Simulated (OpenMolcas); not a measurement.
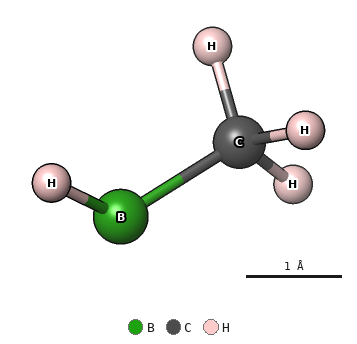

*The structure as given in the input (ball-and-stick view, seen at a tilt).*

Bond lengths as drawn: B–C 1.55 Å, B–H 1.17 Å and C–H 1.09 Å.

**Energy and gradient calculation, with input and output: CH4B (part 1 of 2)**

- system: CH4B, multiplicity 2, SMILES [BH]C
- method: HF/3-21G, UHF (OpenMolcas 26.06)

The geometry comes from this level: GFN2-xTB.

Input file:
```
&GATEWAY
BasLib=$CurrDir
Coord=coord.xyz
Basis=3-21G
Group=NoSym
&SEWARD
&SCF
UHF
Spin=2
Thresholds=1e-10 1e-07 1e-07 1e-05
PrOrbitals=1 2
&ALASKA
```

File coord.xyz:
```
6

B      0.276430    -1.090010     0.198190
C     -0.277840     0.302350    -0.208390
H      1.183960    -1.267670     0.908810
H     -1.157590     0.307270    -0.852640
H      0.502750     0.863630    -0.728740
H     -0.527710     0.884430     0.682780
```

Hardware: 1 thread of Arm Neoverse V2, 24 GiB of memory available, shared host.

Run as:
```bash
export MOLCAS_MEM=1860
pymolcas calc.inp > calc.log
```

Log:
```
--- Start Module: gateway ---

                                              &GATEWAY

                       available to each process: 1.9 GB of memory, 1 thread

 Basis Set     1 Label: B.3-21G
 Basis set is read from library:.
 basistype.tbl is not found

 Basis Set     2 Label: C.3-21G
 Basis set is read from library:.
 basistype.tbl is not found

 Basis Set     3 Label: H.3-21G
 Basis set is read from library:.
 basistype.tbl is not found

++    Symmetry information:
      ---------------------

                    Character Table for C1

                             E
                    a        1  x, y, xy, Rz, z, xz, Ry, yz, Rx, I
--

++    Basis set information:
      ----------------------

      Basis set label: B.3-21G.........

      Electronic valence basis set:
      ------------------
      Associated Effective Charge   5.000000 au
      Associated Actual Charge      5.000000 au
      Nuclear Model: Point charge

      Shell  nPrim  nBasis  Cartesian Spherical Contaminant
         s       6       3        X
         p       3       2        X

      Basis set label: C.3-21G.........

      Electronic valence basis set:
      ------------------
      Associated Effective Charge   6.000000 au
      Associated Actual Charge      6.000000 au
      Nuclear Model: Point charge

      Shell  nPrim  nBasis  Cartesian Spherical Contaminant
         s       6       3        X
         p       3       2        X

      Basis set label: H.3-21G.........

      Electronic valence basis set:
      ------------------
      Associated Effective Charge   1.000000 au
      Associated Actual Charge      1.000000 au
      Nuclear Model: Point charge

      Shell  nPrim  nBasis  Cartesian Spherical Contaminant
         s       3       2        X
--

++    Molecular structure info:
      -------------------------

                    ************************************************
                    **** Cartesian Coordinates / bohr, angstrom ****
                    ************************************************

     Center  Label                x              y              z                     x              y              z
        1      B1               0.522377      -2.059820       0.374525              0.276430      -1.090010       0.198190
        2      C2              -0.525042       0.571359      -0.393800             -0.277840       0.302350      -0.208390
        3      H3               2.237360      -2.395549       1.717402              1.183960      -1.267670       0.908810
        4      H4              -2.187528       0.580656      -1.611256             -1.157590       0.307270      -0.852640
        5      H5               0.950060       1.632024      -1.377119              0.502750       0.863630      -0.728740
        6      H6              -0.997227       1.671330       1.290267             -0.527710       0.884430       0.682780

                    ***************************************
                    *    InterNuclear Distances / bohr    *
                    ***************************************

               1 B1            2 C2            3 H3            4 H4            5 H5            6 H6
    1 B1       0.000000
    2 C2       2.934367        0.000000
    3 H3       2.203906        4.570621        0.000000
    4 H4       4.273058        2.060618        6.286287        0.000000
    5 H5       4.108635        2.065878        5.239709        3.317326        0.000000
    6 H6       4.131497        2.066151        5.213877        3.320425        3.302790        0.000000

                    *******************************************
                    *    InterNuclear Distances / angstrom    *
                    *******************************************

               1 B1            2 C2            3 H3            4 H4            5 H5            6 H6
    1 B1       0.000000
    2 C2       1.552800        0.000000
    3 H3       1.166257        2.418669        0.000000
    4 H4       2.261205        1.090432        3.326560        0.000000
    5 H5       2.174196        1.093215        2.772735        1.755453        0.000000
    6 H6       2.186294        1.093360        2.759065        1.757093        1.747761        0.000000

                    **************************************
                    *    Valence Bond Angles / degree    *
                    **************************************
                          Atom centers                 Phi
                      2 C2       1 B1       3 H3       125.02
                      1 B1       2 C2       4 H4       116.53
                      1 B1       2 C2       5 H5       109.28
                      1 B1       2 C2       6 H6       110.21
                      4 H4       2 C2       5 H5       107.01
                      4 H4       2 C2       6 H6       107.14
                      5 H5       2 C2       6 H6       106.13

           ***************************************************************
           *              Valence Dihedral Angles / degree               *
           ***************************************************************
                    Atom centers                       Phi1     Phi2     Theta
           3 H3       1 B1       2 C2       4 H4        125.02   116.53  -177.78
           3 H3       1 B1       2 C2       5 H5        125.02   109.28    60.82
           3 H3       1 B1       2 C2       6 H6        125.02   110.21   -55.43
--

            Nuclear Potential Energy             27.56952955 au

--- Stop Module: gateway /rc=_RC_ALL_IS_WELL_ ---

--- Start Module: seward ---

                                              &SEWARD

                       available to each process: 1.9 GB of memory, 1 thread

               SEWARD will generate:
                  Multipole Moment integrals up to order  2
                  Kinetic Energy integrals
                  Nuclear Attraction integrals (point charge)
                  One-Electron Hamiltonian integrals
                  Velocity integrals
                  Orbital angular momentum around ( -0.0202  -0.5296  -0.0216 )
                  Velocity quadrupole around ( -0.0202  -0.5296  -0.0216 )
                  Two-Electron Repulsion integrals

                   Integrals are discarded if absolute value <: 1.00E-14
                   Integral cutoff threshold is set to       <: 1.00E-16

            Nuclear Potential Energy             27.56952955 au

      Basis set specifications :
      Symmetry species         a
      Basis functions           26

--- Stop Module: seward /rc=_RC_ALL_IS_WELL_ ---

--- Start Module: scf ---

                                                &SCF

                       available to each process: 1.9 GB of memory, 1 thread

++    Input section:
      --------------

      Header of the integral files:

      Cartesian coordinates in angstrom:
      -----------------------------------------------------
      No.  Label        X            Y            Z
      -----------------------------------------------------
       1   B1         0.27643000  -1.09001000   0.19819000
       2   C2        -0.27784000   0.30235000  -0.20839000
       3   H3         1.18396000  -1.26767000   0.90881000
       4   H4        -1.15759000   0.30727000  -0.85264000
       5   H5         0.50275000   0.86363000  -0.72874000
       6   H6        -0.52771000   0.88443000   0.68278000
      -----------------------------------------------------
      Nuclear repulsion energy =   27.56952955
--

++    Orbital specifications:
      -----------------------

      Symmetry species               1
                                     a
      Frozen orbitals                0
      Occupied orbitals alpha        8
      Occupied orbitals beta         7
      Secondary orbitals alpha      18
      Secondary orbitals beta       19
      Deleted orbitals               0
      Total number of orbitals      26
      Number of basis functions     26
--

      Molecular charge                           0.000

++    Optimization specifications:
      ----------------------------

      SCF Algorithm: Conventional USCF
      D(i)-D(i-1) density differences are used
      Number of density matrices in core                 5
      Maximum number of NDDO SCF iterations            400
      Maximum number of HF SCF iterations              400
      Threshold for SCF energy change             1.00E-10
      Threshold for density matrix                1.00E-07
      Threshold for Fock matrix                   1.00E-07
      Threshold for linear dependence             1.00E-09
      Threshold at which DIIS is turned on        1.50E-01
      Maximum depth in the DIIS procedure                5
      Maximum depth in the BFGS Hessian update          30
      Threshold at which QNR/C2DIIS is turned on  7.50E-02
      Threshold for Norm(delta) (QNR/C2DIIS)      1.00E-05
      All orbitals punched on: UHFORB
--

      Input vectors read from INPORB
      Orbital file label: *Guess orbitals

++ Convergence information
                               UHF SCF        iterations: Energy and convergence statistics

Iter     Tot. SCF        One-elec.       Two-elec.     Energy      Max Dij or  Max Fij      DNorm      TNorm      AccCon     Time
         Energy          Energy          Energy        Change      Delta Norm                                                in Sec.
   1   -64.305876777  -138.363089829    46.487683506   0.00E+00    2.43E-01*   1.18E-01*    4.01E+00   3.61E+01   None         0.
   2   -64.429268243  -140.262058240    48.263260451  -1.23E-01*   5.41E-02*   3.44E-02*    1.20E+00   3.68E+01   EDIIS        0.
   3   -64.441434550  -139.705539473    47.694575378  -1.22E-02*   3.21E-02*   1.27E-02*    3.21E-01   3.66E+01   c2DIIS       0.
   4   -64.443300672  -139.913040862    47.900210645  -1.87E-03*   3.03E-02*   4.88E-03*    1.26E-01   3.67E+01   QNRc2DIIS    0.
   5   -64.443581861  -139.865862715    47.852751309  -2.81E-04*   2.16E-02*   1.85E-03*    5.20E-02   3.67E+01   QNRc2DIIS    0.
   6   -64.443644351  -139.878982589    47.865808693  -6.25E-05*   1.85E-03*   4.90E-04*    3.60E-02   3.67E+01   QNRc2DIIS    0.
   7   -64.443645688  -139.876768398    47.863593164  -1.34E-06*   1.61E-03*   1.39E-04*    4.57E-03   3.67E+01   QNRc2DIIS    0.
   8   -64.443646072  -139.876675964    47.863500347  -3.83E-07*   5.08E-04*   4.64E-05*    3.91E-03   3.67E+01   QNRc2DIIS    0.
   9   -64.443646105  -139.876882919    47.863707269  -3.28E-08*   1.31E-04*   1.26E-05*    9.29E-04   3.67E+01   QNRc2DIIS    0.
  10   -64.443646107  -139.876889539    47.863713886  -2.47E-09*   1.78E-04*   9.88E-06*    1.84E-04   3.67E+01   QNRc2DIIS    0.
  11   -64.443646109  -139.876877918    47.863702264  -1.62E-09*   7.83E-05*   5.59E-06*    2.30E-04   3.67E+01   QNRc2DIIS    0.
  12   -64.443646109  -139.876875880    47.863700225  -3.38E-10*   1.65E-05*   3.56E-06*    9.27E-05   3.67E+01   QNRc2DIIS    0.
  13   -64.443646109  -139.876877459    47.863701804  -1.03E-10*   1.17E-04*   3.14E-06*    2.05E-05   3.67E+01   QNRc2DIIS    0.
  14   -64.443646109  -139.876881328    47.863705673  -3.33E-10*   5.79E-06    5.15E-07*    1.41E-04   3.67E+01   QNRc2DIIS    0.
  15   -64.443646109  -139.876879640    47.863703985  -4.43E-12    3.01E-06    1.87E-07*    8.98E-06   3.67E+01   QNRc2DIIS    0.
  16   -64.443646109  -139.876879795    47.863704140  -6.39E-13    3.08E-07    4.05E-08     5.18E-06   3.67E+01   QNRc2DIIS    0.

       Convergence after  16 Iterations
--

 *****************************************************************************************************************************
 *                                             SCF/KS-DFT Program, Final results                                             *
 *                                                       Final Results                                                       *
 *****************************************************************************************************************************

::    Total SCF energy                                -64.4436461095
      One-electron energy                            -139.8768797945
      Two-electron energy                              47.8637041396
      Nuclear repulsion energy                         27.5695295454
      Kinetic energy (interpolated)                    64.3175605589
      Virial theorem                                    1.0019603597
      Total spin, S(S+1)                                0.7517760000
      Total spin, S                                     0.5008876061
      Max non-diagonal density matrix element           0.0000001949
      Max non-diagonal Fock matrix element              0.0000000353

      All orbitals with orbital energies smaller than  E(LUMO)+0.5 are printed

++    Molecular orbitals:
      -------------------

      Title: UHF orbitals (alpha)

      Molecular orbitals for symmetry species 1: a

      Basis set list:
        1 B1     1s                 10 C2     1s                 19 H3     1s
        2 B1     1s                 11 C2     1s                 20 H3     1s
        3 B1     1s                 12 C2     1s                 21 H4     1s
        4 B1     2px                13 C2     2px                22 H4     1s
        5 B1     2px                14 C2     2px                23 H5     1s
        6 B1     2py                15 C2     2py                24 H5     1s
        7 B1     2py                16 C2     2py                25 H6     1s
        8 B1     2pz                17 C2     2pz                26 H6     1s
        9 B1     2pz                18 C2     2pz

  Index Energy  Occupation Coefficients ...

    1  -11.1458    1.0000         10 C2     1s     ( 0.987),

    2   -7.5817    1.0000          1 B1     1s     ( 0.988),

    3   -0.9616    1.0000         12 C2     1s     ( 0.622),

    4   -0.6612    1.0000          2 B1     1s     ( 0.231),     3 B1     1s     ( 0.382),    19 H3     1s     ( 0.208),

    5   -0.5629    1.0000          3 B1     1s     (-0.137),    13 C2     2px    ( 0.210),    14 C2     2px    ( 0.179),    15 C2     2py    ( 0.209),
                                  16 C2     2py    ( 0.177),    17 C2     2pz    ( 0.194),    18 C2     2pz    ( 0.166),    21 H4     1s     (-0.212),
                                  22 H4     1s     (-0.187),    23 H5     1s     ( 0.118),    24 H5     1s     ( 0.109),    25 H6     1s     ( 0.159),
                                  26 H6     1s     ( 0.147),
```

Time and hardware: the OpenMolcas run behind this (6 atoms in its input) needed 2.2 s of wall time on one thread of Arm Neoverse V2. The machine was shared with other jobs, which can slow a run.
